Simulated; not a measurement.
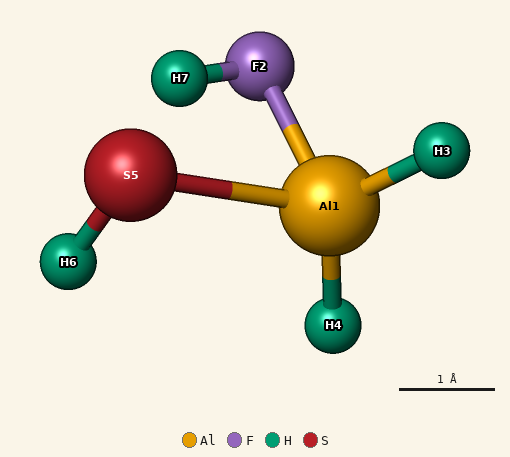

The starting structure (ball-and-stick view, seen on its broad side; atoms are numbered from 1 in the order of the input). Sticks mark near contacts.

**AlH4SF: molecular dynamics (part 1 of 3)**

AlH4SF, computed with RKS B3LYP/def2-SVP.

It belongs to a series of runs on one base structure; here: dynamics from the highest image of the converged band. Figures and captions count atoms from 1; the log counts them from 0 in places.

The input
```yaml
crystal:
  periodic: [false, false, false]
  atoms:
    - { symbol: Al, position_ang: [0.107857, -0.334057, -0.130132] }
    - { symbol: F, position_ang: [-0.078979, -0.155832, 1.784603] }
    - { symbol: H, position_ang: [1.509456, 0.270511, -0.518315] }
    - { symbol: H, position_ang: [-1.29191, 0.006264, -0.77212] }
    - { symbol: S, position_ang: [0.280068, -2.571409, 0.59214] }
    - { symbol: H, position_ang: [-1.03737, -2.850875, 0.448242] }
    - { symbol: H, position_ang: [0.020276, -1.228602, 1.769282] }
basis:
  gaussian: { orbitals: def2-SVP }
hamiltonian:
  xc: b3lyp
md:
  timestep: 0.5
  n_steps: 200
  ensemble: nve
  temperature: 300.0
  initial_velocities: maxwell_boltzmann
  seed: 11710
```

Hardware: 2 threads of Arm Neoverse V1, 24 GiB of memory available, shared host.

Launch command:
```bash
dft run input.yaml --threads 2 --pin off --max-ram 3072MiB --backend cpu --events-out ev --progress --plain --runs-dir out
```

Log
```
Engine: dft, aarch64-unknown-linux-gnu
Functional definition: B3LYP
  parameter a0 = 0.2
  parameter ax = 0.72
  parameter ac = 0.81
  exchange = (1 - a0 - ax)*slater_x + ax*b88_x + a0*exact_x
  correlation = (1 - ac)*vwn_rpa_c + ac*lyp_c
707 factors; integrals over basis functions are off by at most 3.8e-4 eV
mean field evaluation 1: about -20207.7777 eV, gradient 2.7e1 eV
mean field evaluation 2: about -20207.1079 eV, gradient 3.7e1 eV
mean field evaluation 4: about -20209.1578 eV, gradient 1.2e0 eV
mean field evaluation 8: about -20209.1695 eV, gradient 8.7e-3 eV
mean field -20209.16953025 eV, -742.6732819694 hartree, gradient 7.5e-6 eV, S^2 0.000000; 0 other end points of the search recorded, 0 dependent functions left out
the calculation of the forces begins
reference -20209.16976173 eV, -742.6732904764 hartree; 21, 21 occupied and 49, 49 virtual orbitals, 707 factors
md step     0: t =     0.00 fs  T =   300.0 K  F+E_penalty+E_count = -20209.16953025 eV  E_kin = 0.193890 eV  conserved = -20208.97564025 eV  (24 SCF iters)
these checks for a lower state are left out or cut short: starts, cluster_reference, orbital_swaps, neighbouring_geometries, increment
707 factors; integrals over basis functions are off by at most 3.8e-4 eV
mean field evaluation 16: about -20209.1592 eV, gradient 1.9e-3 eV
mean field -20209.16705017 eV, -742.6731908285 hartree, gradient 8.1e-5 eV, S^2 0.000000; 0 other end points of the search recorded, 0 dependent functions left out
the calculation of the forces begins
reference -20209.16728159 eV, -742.6731993327 hartree; 21, 21 occupied and 49, 49 virtual orbitals, 707 factors
md step     1: t =     0.50 fs  T =   296.2 K  F+E_penalty+E_count = -20209.16705017 eV  E_kin = 0.191431 eV  conserved = -20208.97561900 eV  (26 SCF iters)
[... from here on the SCF iterations and repeated set-up lines of each step are left out, up to the last step ...]
md step     2: t =     1.00 fs  T =   285.1 K  F+E_penalty+E_count = -20209.15984998 eV  E_kin = 0.184283 eV  conserved = -20208.97556712 eV  (26 SCF iters)
md step     3: t =     1.50 fs  T =   268.1 K  F+E_penalty+E_count = -20209.14873606 eV  E_kin = 0.173243 eV  conserved = -20208.97549340 eV  (26 SCF iters)
md step     4: t =     2.00 fs  T =   246.7 K  F+E_penalty+E_count = -20209.13486709 eV  E_kin = 0.159459 eV  conserved = -20208.97540838 eV  (26 SCF iters)
md step     5: t =     2.50 fs  T =   223.2 K  F+E_penalty+E_count = -20209.11958755 eV  E_kin = 0.144265 eV  conserved = -20208.97532269 eV  (26 SCF iters)
md step     6: t =     3.00 fs  T =   199.6 K  F+E_penalty+E_count = -20209.10425783 eV  E_kin = 0.129012 eV  conserved = -20208.97524572 eV  (26 SCF iters)
md step     7: t =     3.50 fs  T =   177.8 K  F+E_penalty+E_count = -20209.09010149 eV  E_kin = 0.114917 eV  conserved = -20208.97518497 eV  (26 SCF iters)
md step     8: t =     4.00 fs  T =   159.3 K  F+E_penalty+E_count = -20209.07808349 eV  E_kin = 0.102938 eV  conserved = -20208.97514580 eV  (26 SCF iters)
md step     9: t =     4.50 fs  T =   145.0 K  F+E_penalty+E_count = -20209.06882660 eV  E_kin = 0.093696 eV  conserved = -20208.97513047 eV  (26 SCF iters)
md step    10: t =     5.00 fs  T =   135.3 K  F+E_penalty+E_count = -20209.06257255 eV  E_kin = 0.087434 eV  conserved = -20208.97513878 eV  (26 SCF iters)
md step    11: t =     5.50 fs  T =   130.0 K  F+E_penalty+E_count = -20209.05918588 eV  E_kin = 0.084018 eV  conserved = -20208.97516809 eV  (26 SCF iters)
md step    12: t =     6.00 fs  T =   128.4 K  F+E_penalty+E_count = -20209.05819892 eV  E_kin = 0.082986 eV  conserved = -20208.97521323 eV  (26 SCF iters)
md step    13: t =     6.50 fs  T =   129.4 K  F+E_penalty+E_count = -20209.05889330 eV  E_kin = 0.083626 eV  conserved = -20208.97526773 eV  (25 SCF iters)
md step    14: t =     7.00 fs  T =   131.6 K  F+E_penalty+E_count = -20209.06040703 eV  E_kin = 0.085083 eV  conserved = -20208.97532400 eV  (25 SCF iters)
md step    15: t =     7.50 fs  T =   133.8 K  F+E_penalty+E_count = -20209.06185652 eV  E_kin = 0.086482 eV  conserved = -20208.97537446 eV  (25 SCF iters)
md step    16: t =     8.00 fs  T =   134.7 K  F+E_penalty+E_count = -20209.06245839 eV  E_kin = 0.087046 eV  conserved = -20208.97541237 eV  (25 SCF iters)
md step    17: t =     8.50 fs  T =   133.4 K  F+E_penalty+E_count = -20209.06163617 eV  E_kin = 0.086203 eV  conserved = -20208.97543290 eV  (25 SCF iters)
md step    18: t =     9.00 fs  T =   129.5 K  F+E_penalty+E_count = -20209.05909763 eV  E_kin = 0.083665 eV  conserved = -20208.97543309 eV  (25 SCF iters)
md step    19: t =     9.50 fs  T =   122.9 K  F+E_penalty+E_count = -20209.05487516 eV  E_kin = 0.079462 eV  conserved = -20208.97541301 eV  (26 SCF iters)
md step    20: t =    10.00 fs  T =   114.4 K  F+E_penalty+E_count = -20209.04932234 eV  E_kin = 0.073947 eV  conserved = -20208.97537572 eV  (26 SCF iters)
md step    21: t =    10.50 fs  T =   104.8 K  F+E_penalty+E_count = -20209.04306755 eV  E_kin = 0.067742 eV  conserved = -20208.97532604 eV  (25 SCF iters)
md step    22: t =    11.00 fs  T =    95.4 K  F+E_penalty+E_count = -20209.03693237 eV  E_kin = 0.061662 eV  conserved = -20208.97527017 eV  (26 SCF iters)
md step    23: t =    11.50 fs  T =    87.6 K  F+E_penalty+E_count = -20209.03182477 eV  E_kin = 0.056608 eV  conserved = -20208.97521642 eV  (25 SCF iters)
md step    24: t =    12.00 fs  T =    82.7 K  F+E_penalty+E_count = -20209.02861362 eV  E_kin = 0.053441 eV  conserved = -20208.97517255 eV  (26 SCF iters)
md step    25: t =    12.50 fs  T =    81.8 K  F+E_penalty+E_count = -20209.02800306 eV  E_kin = 0.052858 eV  conserved = -20208.97514524 eV  (25 SCF iters)
md step    26: t =    13.00 fs  T =    85.5 K  F+E_penalty+E_count = -20209.03042087 eV  E_kin = 0.055280 eV  conserved = -20208.97514099 eV  (24 SCF iters)
md step    27: t =    13.50 fs  T =    94.0 K  F+E_penalty+E_count = -20209.03593097 eV  E_kin = 0.060769 eV  conserved = -20208.97516161 eV  (25 SCF iters)
md step    28: t =    14.00 fs  T =   106.8 K  F+E_penalty+E_count = -20209.04419952 eV  E_kin = 0.068994 eV  conserved = -20208.97520551 eV  (25 SCF iters)
md step    29: t =    14.50 fs  T =   122.6 K  F+E_penalty+E_count = -20209.05451987 eV  E_kin = 0.079252 eV  conserved = -20208.97526766 eV  (25 SCF iters)
md step    30: t =    15.00 fs  T =   140.1 K  F+E_penalty+E_count = -20209.06589739 eV  E_kin = 0.090559 eV  conserved = -20208.97533864 eV  (25 SCF iters)
md step    31: t =    15.50 fs  T =   157.5 K  F+E_penalty+E_count = -20209.07718553 eV  E_kin = 0.101777 eV  conserved = -20208.97540876 eV  (25 SCF iters)
md step    32: t =    16.00 fs  T =   172.9 K  F+E_penalty+E_count = -20209.08723852 eV  E_kin = 0.111769 eV  conserved = -20208.97546921 eV  (25 SCF iters)
md step    33: t =    16.50 fs  T =   185.0 K  F+E_penalty+E_count = -20209.09505458 eV  E_kin = 0.119542 eV  conserved = -20208.97551270 eV  (25 SCF iters)
md step    34: t =    17.00 fs  T =   192.4 K  F+E_penalty+E_count = -20209.09988906 eV  E_kin = 0.124353 eV  conserved = -20208.97553632 eV  (28 SCF iters)
md step    35: t =    17.50 fs  T =   194.6 K  F+E_penalty+E_count = -20209.10131820 eV  E_kin = 0.125780 eV  conserved = -20208.97553812 eV  (28 SCF iters)
md step    36: t =    18.00 fs  T =   191.5 K  F+E_penalty+E_count = -20209.09926594 eV  E_kin = 0.123747 eV  conserved = -20208.97551930 eV  (28 SCF iters)
md step    37: t =    18.50 fs  T =   183.4 K  F+E_penalty+E_count = -20209.09399179 eV  E_kin = 0.118510 eV  conserved = -20208.97548229 eV  (29 SCF iters)
md step    38: t =    19.00 fs  T =   171.2 K  F+E_penalty+E_count = -20209.08605505 eV  E_kin = 0.110624 eV  conserved = -20208.97543066 eV  (25 SCF iters)
md step    39: t =    19.50 fs  T =   156.1 K  F+E_penalty+E_count = -20209.07625935 eV  E_kin = 0.100891 eV  conserved = -20208.97536869 eV  (29 SCF iters)
md step    40: t =    20.00 fs  T =   139.7 K  F+E_penalty+E_count = -20209.06558087 eV  E_kin = 0.090279 eV  conserved = -20208.97530201 eV  (29 SCF iters)
md step    41: t =    20.50 fs  T =   123.5 K  F+E_penalty+E_count = -20209.05507738 eV  E_kin = 0.079840 eV  conserved = -20208.97523714 eV  (29 SCF iters)
md step    42: t =    21.00 fs  T =   109.2 K  F+E_penalty+E_count = -20209.04578038 eV  E_kin = 0.070599 eV  conserved = -20208.97518151 eV  (29 SCF iters)
md step    43: t =    21.50 fs  T =    98.1 K  F+E_penalty+E_count = -20209.03857571 eV  E_kin = 0.063434 eV  conserved = -20208.97514216 eV  (29 SCF iters)
md step    44: t =    22.00 fs  T =    91.2 K  F+E_penalty+E_count = -20209.03408927 eV  E_kin = 0.058965 eV  conserved = -20208.97512476 eV  (29 SCF iters)
md step    45: t =    22.50 fs  T =    88.9 K  F+E_penalty+E_count = -20209.03259774 eV  E_kin = 0.057465 eV  conserved = -20208.97513258 eV  (23 SCF iters)
md step    46: t =    23.00 fs  T =    91.0 K  F+E_penalty+E_count = -20209.03398363 eV  E_kin = 0.058820 eV  conserved = -20208.97516388 eV  (23 SCF iters)
md step    47: t =    23.50 fs  T =    96.8 K  F+E_penalty+E_count = -20209.03775344 eV  E_kin = 0.062539 eV  conserved = -20208.97521460 eV  (23 SCF iters)
md step    48: t =    24.00 fs  T =   105.0 K  F+E_penalty+E_count = -20209.04310958 eV  E_kin = 0.067833 eV  conserved = -20208.97527667 eV  (23 SCF iters)
md step    49: t =    24.50 fs  T =   114.1 K  F+E_penalty+E_count = -20209.04907288 eV  E_kin = 0.073731 eV  conserved = -20208.97534157 eV  (23 SCF iters)
md step    50: t =    25.00 fs  T =   122.6 K  F+E_penalty+E_count = -20209.05462595 eV  E_kin = 0.079226 eV  conserved = -20208.97539992 eV  (23 SCF iters)
md step    51: t =    25.50 fs  T =   129.1 K  F+E_penalty+E_count = -20209.05886204 eV  E_kin = 0.083419 eV  conserved = -20208.97544342 eV  (23 SCF iters)
md step    52: t =    26.00 fs  T =   132.5 K  F+E_penalty+E_count = -20209.06111718 eV  E_kin = 0.085652 eV  conserved = -20208.97546558 eV  (23 SCF iters)
md step    53: t =    26.50 fs  T =   132.5 K  F+E_penalty+E_count = -20209.06107262 eV  E_kin = 0.085610 eV  conserved = -20208.97546234 eV  (23 SCF iters)
md step    54: t =    27.00 fs  T =   129.0 K  F+E_penalty+E_count = -20209.05881664 eV  E_kin = 0.083384 eV  conserved = -20208.97543281 eV  (23 SCF iters)
md step    55: t =    27.50 fs  T =   123.0 K  F+E_penalty+E_count = -20209.05485450 eV  E_kin = 0.079475 eV  conserved = -20208.97537977 eV  (23 SCF iters)
md step    56: t =    28.00 fs  T =   115.7 K  F+E_penalty+E_count = -20209.05005790 eV  E_kin = 0.074747 eV  conserved = -20208.97531055 eV  (23 SCF iters)
md step    57: t =    28.50 fs  T =   108.8 K  F+E_penalty+E_count = -20209.04554719 eV  E_kin = 0.070311 eV  conserved = -20208.97523583 eV  (23 SCF iters)
md step    58: t =    29.00 fs  T =   104.2 K  F+E_penalty+E_count = -20209.04251632 eV  E_kin = 0.067347 eV  conserved = -20208.97516927 eV  (22 SCF iters)
md step    59: t =    29.50 fs  T =   103.5 K  F+E_penalty+E_count = -20209.04201983 eV  E_kin = 0.066896 eV  conserved = -20208.97512370 eV  (25 SCF iters)
md step    60: t =    30.00 fs  T =   107.8 K  F+E_penalty+E_count = -20209.04476777 eV  E_kin = 0.069658 eV  conserved = -20208.97511024 eV  (23 SCF iters)
md step    61: t =    30.50 fs  T =   117.3 K  F+E_penalty+E_count = -20209.05096862 eV  E_kin = 0.075836 eV  conserved = -20208.97513219 eV  (23 SCF iters)
md step    62: t =    31.00 fs  T =   131.7 K  F+E_penalty+E_count = -20209.06027420 eV  E_kin = 0.085088 eV  conserved = -20208.97518637 eV  (23 SCF iters)
md step    63: t =    31.50 fs  T =   149.4 K  F+E_penalty+E_count = -20209.07183590 eV  E_kin = 0.096575 eV  conserved = -20208.97526125 eV  (29 SCF iters)
md step    64: t =    32.00 fs  T =   168.9 K  F+E_penalty+E_count = -20209.08447081 eV  E_kin = 0.109128 eV  conserved = -20208.97534279 eV  (28 SCF iters)
md step    65: t =    32.50 fs  T =   187.9 K  F+E_penalty+E_count = -20209.09688458 eV  E_kin = 0.121468 eV  conserved = -20208.97541627 eV  (29 SCF iters)
md step    66: t =    33.00 fs  T =   204.9 K  F+E_penalty+E_count = -20209.10789974 eV  E_kin = 0.132430 eV  conserved = -20208.97547019 eV  (26 SCF iters)
md step    67: t =    33.50 fs  T =   218.4 K  F+E_penalty+E_count = -20209.11663288 eV  E_kin = 0.141134 eV  conserved = -20208.97549917 eV  (26 SCF iters)
md step    68: t =    34.00 fs  T =   227.6 K  F+E_penalty+E_count = -20209.12258543 eV  E_kin = 0.147082 eV  conserved = -20208.97550370 eV  (25 SCF iters)
md step    69: t =    34.50 fs  T =   232.3 K  F+E_penalty+E_count = -20209.12564570 eV  E_kin = 0.150158 eV  conserved = -20208.97548771 eV  (26 SCF iters)
md step    70: t =    35.00 fs  T =   233.0 K  F+E_penalty+E_count = -20209.12602698 eV  E_kin = 0.150569 eV  conserved = -20208.97545774 eV  (25 SCF iters)
md step    71: t =    35.50 fs  T =   230.2 K  F+E_penalty+E_count = -20209.12417227 eV  E_kin = 0.148753 eV  conserved = -20208.97541976 eV  (26 SCF iters)
md step    72: t =    36.00 fs  T =   224.8 K  F+E_penalty+E_count = -20209.12066265 eV  E_kin = 0.145285 eV  conserved = -20208.97537807 eV  (26 SCF iters)
md step    73: t =    36.50 fs  T =   217.9 K  F+E_penalty+E_count = -20209.11614789 eV  E_kin = 0.140812 eV  conserved = -20208.97533574 eV  (26 SCF iters)
md step    74: t =    37.00 fs  T =   210.4 K  F+E_penalty+E_count = -20209.11129997 eV  E_kin = 0.136006 eV  conserved = -20208.97529434 eV  (26 SCF iters)
md step    75: t =    37.50 fs  T =   203.5 K  F+E_penalty+E_count = -20209.10678265 eV  E_kin = 0.131527 eV  conserved = -20208.97525542 eV  (26 SCF iters)
md step    76: t =    38.00 fs  T =   198.1 K  F+E_penalty+E_count = -20209.10322188 eV  E_kin = 0.128000 eV  conserved = -20208.97522154 eV  (23 SCF iters)
md step    77: t =    38.50 fs  T =   194.9 K  F+E_penalty+E_count = -20209.10116645 eV  E_kin = 0.125971 eV  conserved = -20208.97519559 eV  (23 SCF iters)
md step    78: t =    39.00 fs  T =   194.7 K  F+E_penalty+E_count = -20209.10103934 eV  E_kin = 0.125859 eV  conserved = -20208.97518075 eV  (23 SCF iters)
md step    79: t =    39.50 fs  T =   197.9 K  F+E_penalty+E_count = -20209.10308394 eV  E_kin = 0.127904 eV  conserved = -20208.97518008 eV  (25 SCF iters)
md step    80: t =    40.00 fs  T =   204.4 K  F+E_penalty+E_count = -20209.10731502 eV  E_kin = 0.132120 eV  conserved = -20208.97519526 eV  (23 SCF iters)
md step    81: t =    40.50 fs  T =   213.9 K  F+E_penalty+E_count = -20209.11348881 eV  E_kin = 0.138261 eV  conserved = -20208.97522743 eV  (23 SCF iters)
md step    82: t =    41.00 fs  T =   225.6 K  F+E_penalty+E_count = -20209.12109676 eV  E_kin = 0.145823 eV  conserved = -20208.97527422 eV  (23 SCF iters)
md step    83: t =    41.50 fs  T =   238.4 K  F+E_penalty+E_count = -20209.12939885 eV  E_kin = 0.154068 eV  conserved = -20208.97533132 eV  (23 SCF iters)
md step    84: t =    42.00 fs  T =   250.8 K  F+E_penalty+E_count = -20209.13749444 eV  E_kin = 0.162102 eV  conserved = -20208.97539228 eV  (24 SCF iters)
md step    85: t =    42.50 fs  T =   261.5 K  F+E_penalty+E_count = -20209.14443103 eV  E_kin = 0.168983 eV  conserved = -20208.97544799 eV  (26 SCF iters)
md step    86: t =    43.00 fs  T =   269.0 K  F+E_penalty+E_count = -20209.14934649 eV  E_kin = 0.173858 eV  conserved = -20208.97548854 eV  (26 SCF iters)
md step    87: t =    43.50 fs  T =   272.5 K  F+E_penalty+E_count = -20209.15162715 eV  E_kin = 0.176123 eV  conserved = -20208.97550429 eV  (26 SCF iters)
md step    88: t =    44.00 fs  T =   271.7 K  F+E_penalty+E_count = -20209.15105978 eV  E_kin = 0.175572 eV  conserved = -20208.97548805 eV  (29 SCF iters)
md step    89: t =    44.50 fs  T =   266.9 K  F+E_penalty+E_count = -20209.14794467 eV  E_kin = 0.172509 eV  conserved = -20208.97543616 eV  (28 SCF iters)
md step    90: t =    45.00 fs  T =   259.6 K  F+E_penalty+E_count = -20209.14313961 eV  E_kin = 0.167787 eV  conserved = -20208.97535250 eV  (29 SCF iters)
md step    91: t =    45.50 fs  T =   251.8 K  F+E_penalty+E_count = -20209.13799880 eV  E_kin = 0.162751 eV  conserved = -20208.97524756 eV  (28 SCF iters)
md step    92: t =    46.00 fs  T =   246.1 K  F+E_penalty+E_count = -20209.13420193 eV  E_kin = 0.159063 eV  conserved = -20208.97513919 eV  (28 SCF iters)
md step    93: t =    46.50 fs  T =   245.1 K  F+E_penalty+E_count = -20209.13348159 eV  E_kin = 0.158433 eV  conserved = -20208.97504815 eV  (28 SCF iters)
md step    94: t =    47.00 fs  T =   251.1 K  F+E_penalty+E_count = -20209.13729984 eV  E_kin = 0.162305 eV  conserved = -20208.97499469 eV  (28 SCF iters)
md step    95: t =    47.50 fs  T =   265.4 K  F+E_penalty+E_count = -20209.14653840 eV  E_kin = 0.171543 eV  conserved = -20208.97499513 eV  (28 SCF iters)
md step    96: t =    48.00 fs  T =   288.1 K  F+E_penalty+E_count = -20209.16126769 eV  E_kin = 0.186212 eV  conserved = -20208.97505582 eV  (27 SCF iters)
md step    97: t =    48.50 fs  T =   317.9 K  F+E_penalty+E_count = -20209.18065445 eV  E_kin = 0.205480 eV  conserved = -20208.97517473 eV  (28 SCF iters)
md step    98: t =    49.00 fs  T =   352.3 K  F+E_penalty+E_count = -20209.20301274 eV  E_kin = 0.227674 eV  conserved = -20208.97533900 eV  (24 SCF iters)
md step    99: t =    49.50 fs  T =   387.5 K  F+E_penalty+E_count = -20209.22600096 eV  E_kin = 0.250470 eV  conserved = -20208.97553120 eV  (28 SCF iters)
md step   100: t =    50.00 fs  T =   419.6 K  F+E_penalty+E_count = -20209.24692502 eV  E_kin = 0.271200 eV  conserved = -20208.97572515 eV  (28 SCF iters)
md step   101: t =    50.50 fs  T =   444.5 K  F+E_penalty+E_count = -20209.26315302 eV  E_kin = 0.287266 eV  conserved = -20208.97588727 eV  (28 SCF iters)
md step   102: t =    51.00 fs  T =   459.0 K  F+E_penalty+E_count = -20209.27263436 eV  E_kin = 0.296659 eV  conserved = -20208.97597582 eV  (28 SCF iters)
md step   103: t =    51.50 fs  T =   462.0 K  F+E_penalty+E_count = -20209.27451219 eV  E_kin = 0.298563 eV  conserved = -20208.97594893 eV  (28 SCF iters)
md step   104: t =    52.00 fs  T =   454.8 K  F+E_penalty+E_count = -20209.26971479 eV  E_kin = 0.293935 eV  conserved = -20208.97578005 eV  (28 SCF iters)
md step   105: t =    52.50 fs  T =   442.2 K  F+E_penalty+E_count = -20209.26127176 eV  E_kin = 0.285786 eV  conserved = -20208.97548537 eV  (27 SCF iters)
```
